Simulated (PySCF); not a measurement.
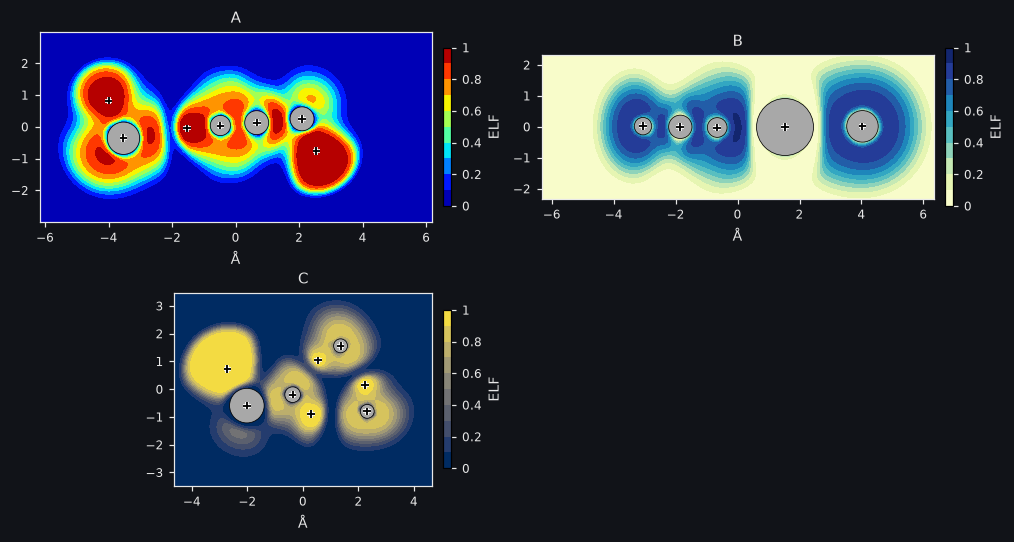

The electron localisation function of 3 systems, each on a plane through atoms (crosses mark nuclei in the plane; grey discs cover the cores).

Method: PySCF 2.14.0, wB97M-D3(BJ)/def2-TZVPD, SCF density, gas phase.

System 1: CClNNaO (charge −1), a plane that holds the molecular axis. Geometry: PBE0-D3(BJ)/def2-SVPD.

```xyz
5

Na    0.8280   -0.0232    0.2492
Cl   -1.1508   -0.4193   -1.2286
N     2.5587    0.3167    1.5475
C     3.5148    0.4778    2.2420
O     4.4805    0.6405    2.9441
```

System 2: H₄OSi···HF···HF, the plane of atoms O1, Si2 and H4. Geometry: PBE0-D3(BJ)/def2-SVPD.

```yaml
atoms:
  - { symbol: O, position_ang: [-0.7072, 0.1829, 0.8971] }
  - { symbol: Si, position_ang: [0.6008, -0.4579, 0.0276] }
  - { symbol: H, position_ang: [-1.5550, -0.2855, 0.9240] }
  - { symbol: H, position_ang: [1.7075, 0.5064, 0.2493] }
  - { symbol: H, position_ang: [0.2470, -0.5534, -1.4160] }
  - { symbol: H, position_ang: [0.9411, -1.8074, 0.5578] }
  - { symbol: F, position_ang: [-3.3140, 0.2060, 1.7844] }
  - { symbol: H, position_ang: [-2.9011, 0.9970, 2.0887] }
  - { symbol: F, position_ang: [-1.6061, 2.0431, 2.2467] }
  - { symbol: H, position_ang: [-1.0750, 1.4307, 1.7215] }
```

System 3: C₂H₄N···HCl (SMILES CC#[NH+].Cl) (charge +1), the plane of atoms C2, C1 and H4. Geometry: PBE0-D3(BJ)/def2-SVPD.

```xyz
9

C    -0.4525    0.9489   -0.3715
C     0.0657   -0.1402    0.4023
N     0.4757   -1.0164    1.0158
H    -0.5618    1.8339    0.2743
H     0.2452    1.1717   -1.1938
H    -1.4339    0.6633   -0.7813
H     0.8555   -1.8127    1.5844
Cl    1.6122   -3.2649    2.7860
H     1.5120   -4.3238    2.0462
```

### Which map belongs to which system?

Panel A is system 3, C₂H₄N···HCl: the plane holds C, N, H and Cl. Cl8···H7 (2.03 Å): the ELF dips to about 0.20 between them; by its geometry a hydrogen bond between the two molecules, with no shared pair. Panel B is system 1, CClNNaO: the plane holds Na, Cl, N, C and O. C–N (1.19 Å): the ELF peaks at about 0.85 between the atoms; a short, multiple covalent bond. Panel C is system 2, H₄OSi···HF···HF: the plane holds O, Si, H and F. O1···H10 (1.54 Å): the ELF dips to about 0.20 between them; a closed-shell contact with the geometry of a hydrogen bond.

Time and hardware: 3 timed runs behind this (inputs of 5 to 10 atoms) took 35 to 57 s of wall time each, on one thread of Arm Neoverse V2. The hosts were shared with other jobs, which can slow a run.
